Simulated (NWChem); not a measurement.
Run report: HF2 (charge −1), geometry relaxation (part 1 of 3)

The run: geometry relaxation of HF2, charge −1, SMILES F[H-]F. Method and program: BP86/aug-cc-pVDZ, RKS (NWChem 7.3.0).

The geometry comes from this level: PBE0-D4/def2-TZVPD.

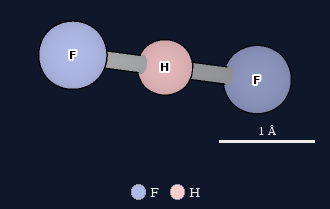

Fig. 1: The structure as given in the input (ball-and-stick view, seen at a tilt).

Summary:

```csv
quantity,value
outcome,converged
total energy,−200.402678 hartree
largest force,0.000 eV/Å
hardware,"1 thread of AMD EPYC (Zen 3), 24 GiB of memory available, shared host"
wall time,2.5 s
peak memory,0.11 GiB
```

The input:
```
echo
start work
memory 2200 mb
charge -1
geometry units angstrom
  F     -0.973200     0.344400    -0.491000
  H      0.000000     0.000000     0.000000
  F      0.973200    -0.344400     0.491000
end
basis spherical bse
  * library aug-cc-pVDZ
end
basis "cd basis" spherical
  * library "ahlrichs coulomb fitting"
end
dft
  xc becke88 perdew86
  grid fine
  convergence energy 1e-08
  maxiter 100
  mulliken
  print low
end
driver
  tight
  maxiter 40
end
task dft optimize
```

Run as:
```bash
nwchem work.nw > work.out
```

Log:
```
============================== echo of input deck ==============================
echo
start work
memory 2200 mb
charge -1
geometry units angstrom
  F     -0.973200     0.344400    -0.491000
  H      0.000000     0.000000     0.000000
  F      0.973200    -0.344400     0.491000
end
basis spherical bse
  * library aug-cc-pVDZ
end
basis "cd basis" spherical
  * library "ahlrichs coulomb fitting"
end
dft
  xc becke88 perdew86
  grid fine
  convergence energy 1e-08
  maxiter 100
  mulliken
  print low
end
driver
  tight
  maxiter 40
end
task dft optimize
================================================================================

             Northwest Computational Chemistry Package (NWChem) 7.3.0
             --------------------------------------------------------

           Job information
           ---------------

    nwchem branch   = 7.3.0
    use scalapack   = T
    input           = work.nw
    prefix          = work.
    data base       = ./work.db
    status          = startup
    nproc           =        1

           Memory information
           ------------------

    heap     =     72089600 doubles =      550.0 Mbytes
    stack    =     72089597 doubles =      550.0 Mbytes
    global   =    144179200 doubles =     1100.0 Mbytes (distinct from heap & stack)
    total    =    288358397 doubles =     2200.0 Mbytes
    verify   = yes
    hardfail = no

           Directory information
           ---------------------

  0 permanent = .
  0 scratch   = .

                                NWChem Input Module
                                -------------------

 Scaling coordinates for geometry "geometry" by  1.889725989
 (inverse scale =  0.529177249)

 ORDER OF PRIMARY AXIS IS BEING SET TO 4
 D4H symmetry detected

          ------
          auto-z
          ------
  autoz: insufficient variables                     2                    3
     1 autoz failed with cvr_scaling = 1.2 changing to 1.3
  autoz: insufficient variables                     2                    3
     2 autoz failed with cvr_scaling = 1.3 changing to 1.4
  autoz: insufficient variables                     2                    3
     3 autoz failed with cvr_scaling = 1.4 changing to 1.5
  autoz: insufficient variables                     2                    3
     4 autoz failed with cvr_scaling = 1.5 changing to 1.6
  autoz: insufficient variables                     2                    3
     5 autoz failed with cvr_scaling = 1.6 changing to 1.7
  autoz: insufficient variables                     2                    3

 AUTOZ failed to generate good internal coordinates.
 Cartesian coordinates will be used in optimizations.

                             Geometry "geometry" -> ""
                             -------------------------

 Output coordinates in angstroms (scale by  1.889725989 to convert to a.u.)

  No.       Tag          Charge          X              Y              Z
 ---- ---------------- ---------- -------------- -------------- --------------
    1 F                    9.0000     0.00000000     0.00000000    -1.14315817
    2 H                    1.0000     0.00000000     0.00000000     0.00000000
    3 F                    9.0000     0.00000000     0.00000000     1.14315817

      Atomic Mass
      -----------

      F                 18.998400
      H                  1.007825

 Effective nuclear repulsion energy (a.u.)      27.0801275784

            Nuclear Dipole moment (a.u.)
            ----------------------------
        X                 Y               Z
 ---------------- ---------------- ----------------
     0.0000000000     0.0000000000     0.0000000000

      Symmetry information
      --------------------

 Group name             D4h
 Group number             28
 Group order              16
 No. of unique centers     2

      Symmetry unique atoms

     1    2

            XYZ format geometry
            -------------------
     3
 geometry
 F                     0.00000000     0.00000000    -1.14315817
 H                     0.00000000     0.00000000     0.00000000
 F                     0.00000000     0.00000000     1.14315817

 Summary of "ao basis" -> "" (spherical)
 ------------------------------------------------------------------------------
       Tag                 Description            Shells   Functions and Types
 ---------------- ------------------------------  ------  ---------------------
 *                        aug-cc-pVDZ                 on all atoms

 Summary of "cd basis" -> "" (spherical)
 ------------------------------------------------------------------------------
       Tag                 Description            Shells   Functions and Types
 ---------------- ------------------------------  ------  ---------------------
 *                  ahlrichs coulomb fitting          on all atoms

  perdew86 is a nonlocal functional; adding perdew81 local functional.

                           NWChem Geometry Optimization
                           ----------------------------

 maximum gradient threshold         (gmax) =   0.000015
 rms gradient threshold             (grms) =   0.000010
 maximum cartesian step threshold   (xmax) =   0.000060
 rms cartesian step threshold       (xrms) =   0.000040
 fixed trust radius                (trust) =   0.300000
 maximum step size to saddle      (sadstp) =   0.100000
 energy precision                  (eprec) =   5.0D-06
 maximum number of steps          (nptopt) =   40
 initial hessian option           (inhess) =    0
 line search option               (linopt) =    1
 hessian update option            (modupd) =    1
 saddle point option              (modsad) =    0
 initial eigen-mode to follow     (moddir) =    0
 initial variable to follow       (vardir) =    0
 follow first negative mode     (firstneg) =    T
 apply conjugacy                    (opcg) =    F
 source of zmatrix                         =

          -------------------
          Energy Minimization
          -------------------

 Using diagonal initial Hessian

          --------
          Step   0
          --------

                         Geometry "geometry" -> "geometry"
                         ---------------------------------

 Output coordinates in angstroms (scale by  1.889725989 to convert to a.u.)

  No.       Tag          Charge          X              Y              Z
 ---- ---------------- ---------- -------------- -------------- --------------
    1 F                    9.0000     0.00000000     0.00000000    -1.14315817
    2 H                    1.0000     0.00000000     0.00000000     0.00000000
    3 F                    9.0000     0.00000000     0.00000000     1.14315817

      Atomic Mass
      -----------

      F                 18.998400
      H                  1.007825

 Effective nuclear repulsion energy (a.u.)      27.0801275784

            Nuclear Dipole moment (a.u.)
            ----------------------------
        X                 Y               Z
 ---------------- ---------------- ----------------
     0.0000000000     0.0000000000     0.0000000000

      Symmetry information
      --------------------

 Group name             D4h
 Group number             28
 Group order              16
 No. of unique centers     2

      Symmetry unique atoms

     1    2

                                 NWChem DFT Module
                                 -----------------

                      Basis "ao basis" -> "ao basis" (spherical)
                      -----
  [basis functions not shown]

 Summary of "ao basis" -> "ao basis" (spherical)
 ------------------------------------------------------------------------------
       Tag                 Description            Shells   Functions and Types
 ---------------- ------------------------------  ------  ---------------------
 F                        aug-cc-pVDZ                9       23   4s3p2d
 H                        aug-cc-pVDZ                5        9   3s2p

                      Basis "cd basis" -> "cd basis" (spherical)
                      -----
  [basis functions not shown]

 Summary of "cd basis" -> "cd basis" (spherical)
 ------------------------------------------------------------------------------
       Tag                 Description            Shells   Functions and Types
 ---------------- ------------------------------  ------  ---------------------
 F                  ahlrichs coulomb fitting        15       43   7s3p4d1f
 H                  ahlrichs coulomb fitting         6       14   3s2p1d

  Caching 1-el integrals

 !! scf_movecs_sym_adapt:    8 vectors were symmetry contaminated

  Symmetry fudging

 !! scf_movecs_sym_adapt:    8 vectors were symmetry contaminated

   Time after variat. SCF:      0.2

     ---------------------------------------------
      Total Density - Mulliken Population Analysis
     ---------------------------------------------

    Atom       Charge   Shell Charges
 -----------   ------   -------------------------------------------------------
    1 F    9     9.80   2.00  0.83  1.07  0.09  3.04  2.38  0.38  0.00  0.00
    2 H    1     0.41   0.42 -0.07 -0.00  0.10 -0.05
    3 F    9     9.80   2.00  0.83  1.07  0.09  3.04  2.38  0.38  0.00  0.00
   Time prior to 1st pass:      0.2

           Memory utilization after 1st SCF pass:
           Heap Space remaining (MW):       38.17            38173640
          Stack Space remaining (MW):       71.88            71880004

   convergence    iter        energy       DeltaE   RMS-Dens  Diis-err    time
 ---------------- ----- ----------------- --------- --------- ---------  ------
 d= 0,ls=0.0,diis     1   -200.3100938034 -2.27D+02  1.72D-02  1.27D+00     0.2
 d= 0,ls=0.0,diis     2   -200.2344617692  7.56D-02  1.17D-02  2.11D+00     0.3
 d= 0,ls=0.0,diis     3   -200.3937833909 -1.59D-01  2.11D-03  1.05D-01     0.3
 d= 0,ls=0.0,diis     4   -200.4020259535 -8.24D-03  4.27D-04  1.82D-03     0.3
 d= 0,ls=0.0,diis     5   -200.4021787605 -1.53D-04  3.28D-05  3.53D-06     0.3
 d= 0,ls=0.0,diis     6   -200.4021791882 -4.28D-07  4.37D-06  2.75D-07     0.4
 d= 0,ls=0.0,diis     7   -200.4021792102 -2.20D-08  2.76D-07  8.25D-10     0.4
 d= 0,ls=0.0,diis     8   -200.4021792103 -7.01D-11  2.69D-08  6.28D-13     0.4

         Total DFT energy =     -200.402179210310
      One electron energy =     -339.699687155190
           Coulomb energy =      133.696032904942
    Exchange-Corr. energy =      -21.478652538454
 Nuclear repulsion energy =       27.080127578391

 Numeric. integr. density =       19.999999751240

     Total iterative time =      0.2s

                  Occupations of the irreducible representations
                  ----------------------------------------------

                     irrep           alpha         beta
                     --------     --------     --------
                     a1g               3.0          3.0
                     a1u               0.0          0.0
                     a2g               0.0          0.0
                     a2u               3.0          3.0
                     b1g               0.0          0.0
                     b1u               0.0          0.0
                     b2g               0.0          0.0
                     b2u               0.0          0.0
                     eg                2.0          2.0
                     eu                2.0          2.0

     ---------------------------------------------
      Total Density - Mulliken Population Analysis
     ---------------------------------------------

    Atom       Charge   Shell Charges
 -----------   ------   -------------------------------------------------------
    1 F    9     9.74   2.01  0.89  1.01  0.13  3.32  1.98  0.39  0.00  0.00
    2 H    1     0.52   0.55 -0.14 -0.00  0.14 -0.01
    3 F    9     9.74   2.01  0.89  1.01  0.13  3.32  1.98  0.39  0.00  0.00

     -------------------------------------------
      Total Density - Lowdin Population Analysis
     -------------------------------------------

    Atom       Charge   Shell Charges
 -----------   ------   -------------------------------------------------------
    1 F    9     9.30   1.92  0.91  0.76  0.14  3.15  1.99  0.41  0.00  0.02
    2 H    1     1.39   0.37  0.14  0.02  0.38  0.49
    3 F    9     9.30   1.92  0.91  0.76  0.14  3.15  1.99  0.41  0.00  0.02
  int_init: cando_txs set to always be  F
  intd_init: cando_txs set to always be  F

                         DFT ENERGY GRADIENTS
```
